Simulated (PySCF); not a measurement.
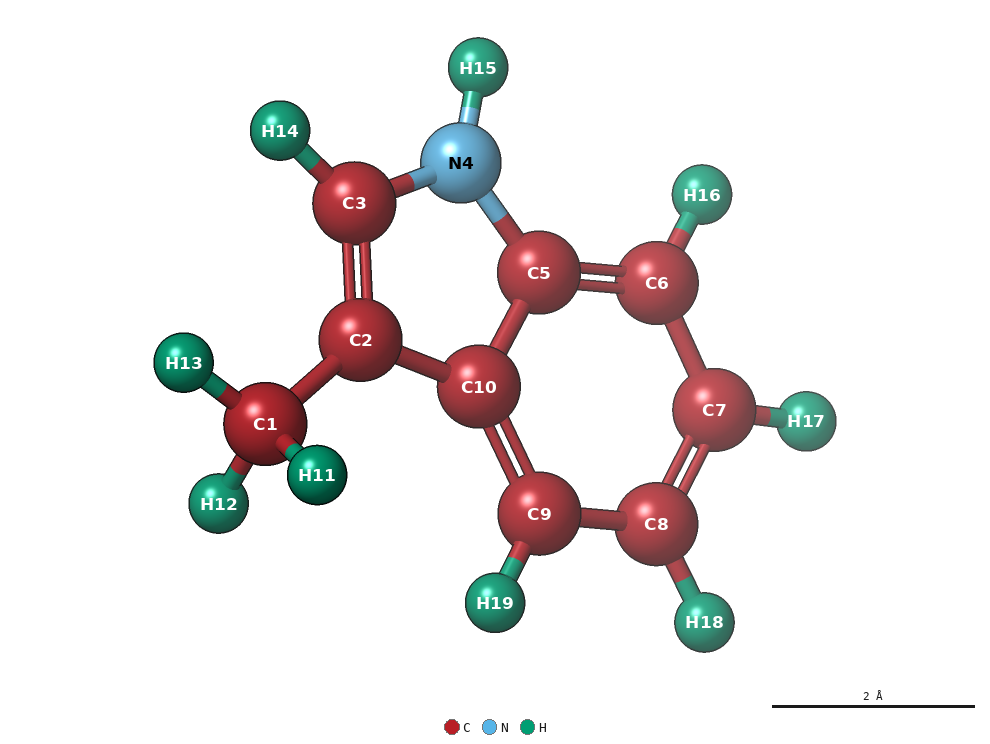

Orthographic view. Depth is shown by fading: the farther an atom, the more it takes the colour of the background. Computed geometry: PBE0-D3(BJ)/def2-SVP optimisation. No frequency run is at hand to confirm it as a minimum.

Write a MOL file (V2000) with the atoms in numerical order, bonds sorted by atom number with the orders drawn, and coordinates in the frame of the picture: x right, y up, z towards the viewer, origin at the mean position.

```
C9H9N
                    3D

 19 20  0  0  0  0  0  0  0  0999 V2000
   -2.1800   -0.6000    1.5800 C   0  0  0  0  0  0  0  0  0  0  0  0
   -1.2300    0.2300    0.7800 C   0  0  0  0  0  0  0  0  0  0  0  0
   -1.2900    1.5800    0.5600 C   0  0  0  0  0  0  0  0  0  0  0  0
   -0.2400    1.9900   -0.2300 N   0  0  0  0  0  0  0  0  0  0  0  0
    0.5400    0.9000   -0.5400 C   0  0  0  0  0  0  0  0  0  0  0  0
    1.7000    0.8000   -1.3000 C   0  0  0  0  0  0  0  0  0  0  0  0
    2.2700   -0.4600   -1.4400 C   0  0  0  0  0  0  0  0  0  0  0  0
    1.7000   -1.6000   -0.8300 C   0  0  0  0  0  0  0  0  0  0  0  0
    0.5400   -1.4900   -0.0700 C   0  0  0  0  0  0  0  0  0  0  0  0
   -0.0600   -0.2300    0.0900 C   0  0  0  0  0  0  0  0  0  0  0  0
   -1.6600   -1.1100    2.4100 H   0  0  0  0  0  0  0  0  0  0  0  0
   -2.6400   -1.3900    0.9600 H   0  0  0  0  0  0  0  0  0  0  0  0
   -2.9900    0.0100    2.0000 H   0  0  0  0  0  0  0  0  0  0  0  0
   -2.0300    2.3100    0.9100 H   0  0  0  0  0  0  0  0  0  0  0  0
   -0.0700    2.9300   -0.5400 H   0  0  0  0  0  0  0  0  0  0  0  0
    2.1500    1.6700   -1.7700 H   0  0  0  0  0  0  0  0  0  0  0  0
    3.1900   -0.5800   -2.0300 H   0  0  0  0  0  0  0  0  0  0  0  0
    2.1800   -2.5700   -0.9500 H   0  0  0  0  0  0  0  0  0  0  0  0
    0.1000   -2.3800    0.4000 H   0  0  0  0  0  0  0  0  0  0  0  0
  1  2  1  0
  1 11  1  0
  1 12  1  0
  1 13  1  0
  2  3  2  0
  2 10  1  0
  3  4  1  0
  3 14  1  0
  4  5  1  0
  4 15  1  0
  5  6  2  0
  5 10  1  0
  6  7  1  0
  6 16  1  0
  7  8  2  0
  7 17  1  0
  8  9  1  0
  8 18  1  0
  9 10  2  0
  9 19  1  0
M  END
```

Cost: the PBE0-D3(BJ)/def2-SVP geometry optimisation behind this (19 atoms in its input) took 1.9 min of wall time on one thread of Intel Xeon Platinum 8375C, with a peak memory of 0.87 GiB. The host was shared with other jobs, which can slow a run.
